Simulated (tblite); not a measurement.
**Frequency calculation, with input and output: C6H11FP2Si**

The run: frequency calculation of C6H11FP2Si. Method and program: GFN2-xTB harmonic vibrations, gas phase (tblite 0.8.0).

It belongs to a series of runs on one base structure; here: H on C replaced by allyl.

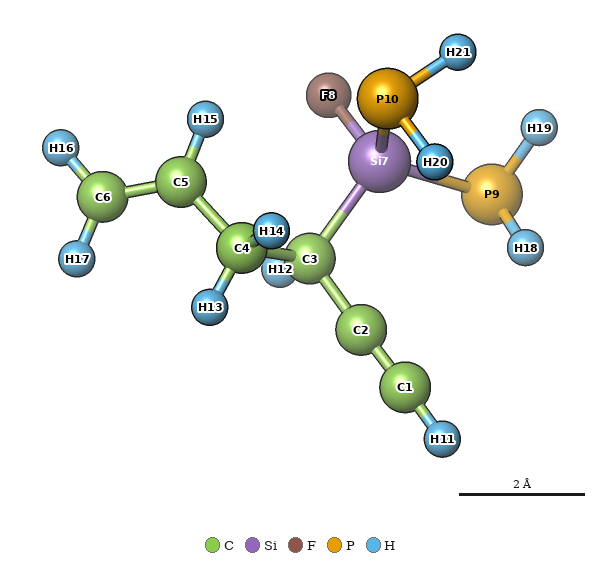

Fig. 1: The structure as given in the input (ball-and-stick view, seen on its broad side; atoms are numbered from 1 in the order of the input). Bond lengths as drawn: C–C 1.20 to 1.54 Å, C–H 1.05 to 1.10 Å, C–Si 1.93 Å, F–Si 1.63 Å, H–P 1.38 to 1.39 Å and P–Si 2.26 Å.

### Summary

```tsv
quantity	value
outcome	converged
total energy	−813.5350 eV
zero-point energy	90.4200 kcal/mol
hardware	1 CPU thread, shared host
wall time	1.4 s
peak memory	0.18 GiB
```

### The input
```
{"job": {"kind": "ir", "xc": "GFN2-xTB", "basis": "xTB"}, "charge": 0, "multiplicity": 1}
C      0.463560    -3.060780     0.159883
C      0.076172    -1.963615    -0.124645
C     -0.355335    -0.618948    -0.423168
C     -1.334539    -0.123178     0.655536
C     -1.938745     1.186953     0.268420
C     -3.209814     1.352269    -0.044706
Si     1.191079     0.517950    -0.592980
F      0.738683     1.784445    -1.512826
P      2.735126    -0.538182    -1.858050
P      1.638198     1.426656     1.428674
H      0.773973    -4.036475     0.387800
H     -0.873035    -0.629742    -1.388245
H     -2.118748    -0.871109     0.798959
H     -0.791950    -0.013203     1.602478
H     -1.252078     2.023534     0.234283
H     -3.606702     2.310317    -0.333425
H     -3.911515     0.533355    -0.020909
H      2.988532    -1.521042    -0.917916
H      3.792741     0.245419    -1.421792
H      2.046639     0.223827     1.989189
H      2.938836     1.788491     1.112968
```

The first line tells a small driver script what to run in tblite; the rest is the geometry in Å.

Launched with:
```bash
OMP_NUM_THREADS=1 python <driver script> task.json out
```

### Log
```
mode    cm-1     km/mol
  1      21.5      0.93
  2      44.6      5.92
  3      51.8      0.87
  4      64.3      0.08
  5      91.1      0.78
  6     101.8      4.34
  7     111.4      1.06
  8     116.5     12.22
  9     136.6      1.94
 10     159.3      9.12
 11     173.4     14.46
 12     189.6     19.67
 13     236.6      4.31
 14     324.6      3.88
 15     360.9      6.58
 16     406.3      0.97
 17     408.9     12.52
 18     471.4      3.88
 19     527.0     89.20
 20     605.8     58.56
 21     640.8     14.14
 22     663.5     18.04
 23     682.5     10.21
 24     687.7      1.31
 25     696.2     67.14
 26     707.4     30.26
 27     722.9     30.44
 28     769.5    147.32
 29     898.2      4.62
 30     911.6     14.54
 31     960.6      7.85
 32    1015.8     15.43
 33    1023.7     17.25
 34    1053.3      7.49
 35    1088.9     10.82
 36    1130.8      3.47
 37    1135.3     20.45
 38    1164.1      2.74
 39    1194.8      9.28
 40    1246.6      1.48
 41    1280.1      2.92
 42    1315.6      0.43
 43    1414.3      1.97
 44    1475.4      3.09
 45    1718.5     10.75
 46    2278.4    110.01
 47    2280.0     29.01
 48    2293.7    116.96
 49    2355.1     74.92
 50    2375.7    175.02
 51    2911.5     30.47
 52    2921.0     46.50
 53    2968.3     30.11
 54    3049.7     38.27
 55    3092.3     32.33
 56    3126.4     40.17
 57    3396.0      5.02
```

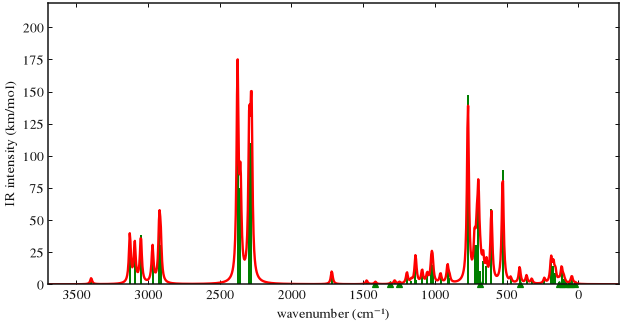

Fig. 2: Harmonic infrared spectrum, unscaled: sticks (degenerate modes added up, dark ones marked on the axis) with a Lorentzian envelope of 16 cm⁻¹ full width, scaled to the tallest stick. 57 modes from 22 to 3396 cm⁻¹, none imaginary. The strongest line is at 2376 cm⁻¹ (175 km/mol).

Hardware: one thread of Arm Neoverse V1. The machine was shared with other jobs.
